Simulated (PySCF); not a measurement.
# CSe (SMILES [C][Se]) at CISD/STO-6G

Aim: the energy change on altering one bond length of CSe at CISD/STO-6G, from 2 runs. The job is set up through a Python script.

The calculation is run with PySCF 2.14.0.

## 1. The molecule

The species is CSe (2 atoms), typed as a singlet with charge 0. As SMILES, `[C][Se]`. The coordinates come from a PBE0-D4/def2-TZVP relaxation.

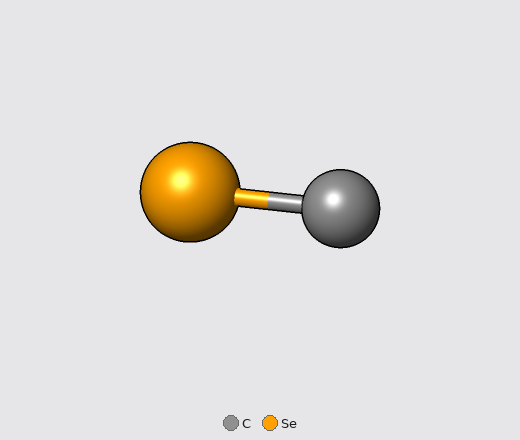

Viewed from a chosen angle; carbon grey, selenium orange.

## 2. A single-point energy at CISD/STO-6G

Input file input.py:

```python
from pyscf import gto, scf, ci

mol = gto.M(
    atom='C 0.000000 0.000000 -0.008520; Se -0.000000 -0.000000 1.662780',
    max_memory=1860,
    verbose=4,
    basis='sto-6g',
)

myscf = scf.RHF(mol)
myscf.conv_tol = 1e-10
myscf.kernel()
if not myscf.converged:
    myscf = myscf.newton().run(myscf.mo_coeff, myscf.mo_occ)

cisd = ci.CISD(myscf, frozen=10)
cisd.kernel()
e_tot = cisd.e_tot
print('E(%s) = %.9f' % ('CISD', e_tot))
```

Run with:

```
$ OMP_NUM_THREADS=1 python input.py
```

Log:

```text
PySCF version 2.14.0

[INPUT] num. atoms = 2
[INPUT] num. electrons = 40
[INPUT] charge = 0
[INPUT] spin (= nelec alpha-beta = 2S) = 0
[INPUT] symmetry False subgroup None
[INPUT] Mole.unit = angstrom
[INPUT] Symbol           X                Y                Z      unit          X                Y                Z       unit  Magmom
[INPUT]  1 C      0.000000000000   0.000000000000  -0.008520000000 AA    0.000000000000   0.000000000000  -0.016100466581 Bohr   0.0
[INPUT]  2 Se     0.000000000000   0.000000000000   1.662780000000 AA    0.000000000000   0.000000000000   3.142198805404 Bohr   0.0

nuclear repulsion = 64.5917256193861
number of shells = 11
number of NR pGTOs = 138
number of NR cGTOs = 23
basis = sto-6g
ecp = {}

******** <class 'pyscf.scf.hf.RHF'> ********
method = RHF
initial guess = minao
damping factor = 0
level_shift factor = 0
DIIS = <class 'pyscf.scf.diis.CDIIS'>
diis_start_cycle = 1
diis_space = 8
diis_damp = 0
SCF conv_tol = 1e-10
SCF conv_tol_grad = None
SCF max_cycles = 50
direct_scf = True
direct_scf_tol = 1e-13
Set gradient conv threshold to 1e-05
Initial guess from minao.
init E= -2422.52249251088
  HOMO = -0.384704293599528  LUMO = -0.0826164449323644  gap/eV = 8.22023
cycle= 1 E= -2425.16306224538  delta_E= -2.64  |g|= 0.625  |ddm|= 2.14
  HOMO = -0.332883207816991  LUMO = 0.0771945206637065  gap/eV = 11.15878
cycle= 2 E= -2425.07784137766  delta_E= 0.0852  |g|= 0.87  |ddm|= 2.05
  HOMO = -0.327284894968645  LUMO = 0.181264542793498  gap/eV = 13.83834
cycle= 3 E= -2425.33773607356  delta_E= -0.26  |g|= 0.0334  |ddm|= 1.06
  HOMO = -0.343670671147236  LUMO = 0.203162533156968  gap/eV = 14.88009
cycle= 4 E= -2425.33876904291  delta_E= -0.00103  |g|= 0.0164  |ddm|= 0.129
  HOMO = -0.341590617800485  LUMO = 0.198293416359788  gap/eV = 14.69099
cycle= 5 E= -2425.33894410864  delta_E= -0.000175  |g|= 0.00564  |ddm|= 0.0493
  HOMO = -0.341065668008698  LUMO = 0.197981791696687  gap/eV = 14.66823
cycle= 6 E= -2425.3389678112  delta_E= -2.37e-05  |g|= 0.000581  |ddm|= 0.0223
  HOMO = -0.340898606187855  LUMO = 0.197692649688466  gap/eV = 14.65581
cycle= 7 E= -2425.33896802378  delta_E= -2.13e-07  |g|= 4.9e-05  |ddm|= 0.00212
  HOMO = -0.340892508542255  LUMO = 0.197680619012287  gap/eV = 14.65532
cycle= 8 E= -2425.33896802457  delta_E= -7.89e-10  |g|= 6.78e-06  |ddm|= 8.3e-05
  HOMO = -0.340894236474671  LUMO = 0.197683574788456  gap/eV = 14.65545
cycle= 9 E= -2425.33896802459  delta_E= -2.18e-11  |g|= 5.36e-08  |ddm|= 2.19e-05
  HOMO = -0.340894207872216  LUMO = 0.197683534903459  gap/eV = 14.65545
Extra cycle  E= -2425.33896802459  delta_E= 1.36e-12  |g|= 2.27e-08  |ddm|= 1.01e-07
converged SCF energy = -2425.33896802459

******** <class 'pyscf.ci.cisd.RCISD'> ********
CISD nocc = 10, nmo = 13
frozen orbitals 10
max_cycle = 50
direct = 0
conv_tol = 1e-09
max_cycle = 50
max_space = 12
lindep = 0
nroots = 1
Init t2, MP2 energy = -0.113915671380962
RCISD converged
E(RCISD) = -2425.451170617448  E_corr = -0.1122025928606258
E(CISD) = -2425.451170617
```

Run time: 1.1 s. Hardware: 1 thread of Arm Neoverse V1, shared host; peak memory 0.1 GiB.

## 3. The distorted shape, same level

Input file job.py:

```python
from pyscf import gto, scf, ci

molecule = gto.M(
    atom='''
C    0.000000   0.000000  -2.014120
Se   0.000000   0.000000   1.662780
''',
    max_memory=1860,
    spin=0,
    verbose=4,
    basis='sto-6g',
)

mf = scf.RHF(molecule)
mf.conv_tol = 1e-10
mf.kernel()
if not mf.converged:
    mf = mf.newton().run(mf.mo_coeff, mf.mo_occ)

cisd = ci.CISD(mf, frozen=10)
cisd.kernel()
energy = cisd.e_tot
print('Final energy', energy)
```

Run with:

```
$ OMP_NUM_THREADS=1 python job.py
```

Log:

```text
PySCF version 2.14.0

[INPUT] num. atoms = 2
[INPUT] num. electrons = 40
[INPUT] charge = 0
[INPUT] spin (= nelec alpha-beta = 2S) = 0
[INPUT] symmetry False subgroup None
[INPUT] Mole.unit = angstrom
[INPUT] Symbol           X                Y                Z      unit          X                Y                Z       unit  Magmom
[INPUT]  1 C      0.000000000000   0.000000000000  -2.014120000000 AA    0.000000000000   0.000000000000  -3.806135182009 Bohr   0.0
[INPUT]  2 Se     0.000000000000   0.000000000000   1.662780000000 AA    0.000000000000   0.000000000000   3.142198805404 Bohr   0.0

nuclear repulsion = 29.3595558834018
number of shells = 11
number of NR pGTOs = 138
number of NR cGTOs = 23
basis = sto-6g
ecp = {}

******** <class 'pyscf.scf.hf.RHF'> ********
method = RHF
initial guess = minao
damping factor = 0
level_shift factor = 0
DIIS = <class 'pyscf.scf.diis.CDIIS'>
diis_start_cycle = 1
diis_space = 8
diis_damp = 0
SCF conv_tol = 1e-10
SCF conv_tol_grad = None
SCF max_cycles = 50
direct_scf = True
direct_scf_tol = 1e-13
Set gradient conv threshold to 1e-05
[... 1 set-up line as earlier in the session ...]
init E= -2421.60254220058
  HOMO = -0.477713371522584  LUMO = -0.0146098528791942  gap/eV = 12.60169
cycle= 1 E= -2423.87165603531  delta_E= -2.27  |g|= 0.144  |ddm|= 1.83
  HOMO = -0.178065516858848  LUMO = 0.257475617319121  gap/eV = 11.85168
cycle= 2 E= -2418.90451338113  delta_E= 4.97  |g|= 0.41  |ddm|= 5.23
  HOMO = -0.253619541459523  LUMO = 0.0559055183042746  gap/eV = 8.42261
cycle= 3 E= -2418.95824220598  delta_E= -0.0537  |g|= 0.479  |ddm|= 0.218
  HOMO = -0.335829520464337  LUMO = 0.11896412040355  gap/eV = 12.37557
cycle= 4 E= -2418.9414395713  delta_E= 0.0168  |g|= 0.426  |ddm|= 0.0627
  HOMO = -0.0825524926297804  LUMO = -0.0196039227529799  gap/eV = 1.71292
cycle= 5 E= -2424.06455468876  delta_E= -5.12  |g|= 0.565  |ddm|= 5.13
  HOMO = -0.150982194526058  LUMO = 0.0957048234638063  gap/eV = 6.71270
cycle= 6 E= -2423.99454640107  delta_E= 0.07  |g|= 0.474  |ddm|= 0.207
  HOMO = -0.150673689239536  LUMO = 0.094968558331721  gap/eV = 6.68427
cycle= 7 E= -2424.00666191254  delta_E= -0.0121  |g|= 0.492  |ddm|= 0.0384
  HOMO = -0.154036707266445  LUMO = -0.00637982661439376  gap/eV = 4.01795
cycle= 8 E= -2419.33005261878  delta_E= 4.68  |g|= 1.37  |ddm|= 5.01
  HOMO = -0.0787235812744714  LUMO = -0.030056345543525  gap/eV = 1.32430
cycle= 9 E= -2424.21044718281  delta_E= -4.88  |g|= 0.668  |ddm|= 4.86
  HOMO = -0.25047194546883  LUMO = 0.28765237397128  gap/eV = 14.64311
cycle= 10 E= -2423.87796593665  delta_E= 0.332  |g|= 0.177  |ddm|= 1.08
  HOMO = -0.0745661362829812  LUMO = -0.0411754013295502  gap/eV = 0.90861
cycle= 11 E= -2424.90044408889  delta_E= -1.02  |g|= 0.206  |ddm|= 2.68
  HOMO = -0.215863984668911  LUMO = 0.0744201732066034  gap/eV = 7.89903
cycle= 12 E= -2425.01254405728  delta_E= -0.112  |g|= 0.114  |ddm|= 1.03
  HOMO = -0.196928230866878  LUMO = 0.0571568353176148  gap/eV = 6.91401
cycle= 13 E= -2425.03405304191  delta_E= -0.0215  |g|= 0.0512  |ddm|= 0.395
  HOMO = -0.194417538566556  LUMO = 0.054139268622477  gap/eV = 6.76358
cycle= 14 E= -2425.0361126585  delta_E= -0.00206  |g|= 0.0386  |ddm|= 0.119
  HOMO = -0.219630659887944  LUMO = 0.0684717430772869  gap/eV = 7.83967
cycle= 15 E= -2425.03841790179  delta_E= -0.00231  |g|= 0.0211  |ddm|= 0.134
  HOMO = -0.232342586974136  LUMO = 0.0752411806547829  gap/eV = 8.36978
cycle= 16 E= -2425.03930353693  delta_E= -0.000886  |g|= 0.00794  |ddm|= 0.106
  HOMO = -0.24443782596679  LUMO = 0.082856884140416  gap/eV = 8.90614
cycle= 17 E= -2425.03943406663  delta_E= -0.000131  |g|= 0.00253  |ddm|= 0.0775
  HOMO = -0.241980759250312  LUMO = 0.081251047308796  gap/eV = 8.79559
cycle= 18 E= -2425.03945007742  delta_E= -1.6e-05  |g|= 0.000138  |ddm|= 0.0189
  HOMO = -0.241999540765655  LUMO = 0.0812920089483165  gap/eV = 8.79721
cycle= 19 E= -2425.03945011604  delta_E= -3.86e-08  |g|= 2.51e-05  |ddm|= 0.000836
  HOMO = -0.242031044910353  LUMO = 0.0813164786861549  gap/eV = 8.79873
cycle= 20 E= -2425.03945011694  delta_E= -9e-10  |g|= 9.88e-07  |ddm|= 0.000115
  HOMO = -0.242032927778879  LUMO = 0.0813175919546433  gap/eV = 8.79882
cycle= 21 E= -2425.03945011694  delta_E= 2.27e-12  |g|= 3.66e-08  |ddm|= 8.02e-06
  HOMO = -0.242032908647561  LUMO = 0.0813175867092215  gap/eV = 8.79882
Extra cycle  E= -2425.03945011694  delta_E= -3.18e-12  |g|= 1.46e-08  |ddm|= 1.54e-07
converged SCF energy = -2425.03945011694

******** <class 'pyscf.ci.cisd.RCISD'> ********
CISD nocc = 10, nmo = 13
frozen orbitals 10
max_cycle = 50
direct = 0
conv_tol = 1e-09
max_cycle = 50
max_space = 12
lindep = 0
nroots = 1
Init t2, MP2 energy = -0.0325002654077441
RCISD converged
E(RCISD) = -2425.231705729752  E_corr = -0.1922556128100352
Final energy -2425.231705729752
```

Wall time 1 s (1 thread of Arm Neoverse V1, shared host); peak memory 0.1 GiB.

## 4. What came out

Level: CISD/STO-6G, 10 core orbitals frozen.

| quantity | value |
| --- | --- |
| first shape: total energy | -2425.45117 Eh |
| first shape: dipole moment (Hartree–Fock density) | 0.15 D |
| first shape: HOMO energy (Hartree–Fock orbitals) | -9.28 eV |
| first shape: LUMO energy (Hartree–Fock orbitals) | 5.38 eV |
| first shape: HOMO–LUMO gap (Hartree–Fock orbitals) | 14.66 eV |
| first shape: correlation energy (10 core orbitals frozen) | -112.2 mEh |
| distorted shape: total energy | -2425.23171 Eh |
| distorted shape: dipole moment (Hartree–Fock density) | 0.30 D |
| distorted shape: HOMO energy (Hartree–Fock orbitals) | -6.59 eV |
| distorted shape: LUMO energy (Hartree–Fock orbitals) | 2.21 eV |
| distorted shape: HOMO–LUMO gap (Hartree–Fock orbitals) | 8.80 eV |
| distorted shape: correlation energy (10 core orbitals frozen) | -192.3 mEh |
| energy change with the C1–Se2 bond stretched from 1.671 to 3.677 Å | 5.972 eV |

In words: One bond (distorted shape) is far stretched, which a spin-restricted single reference describes badly; a broken-symmetry solution may lie lower. With the C1–Se2 bond stretched from 1.671 to 3.677 Å the energy rises by 5.97 eV (576 kJ/mol). The first shape isn't relaxed at this level, so the change isn't measured from a minimum. A restricted reference can't describe the breaking bond well at this length.
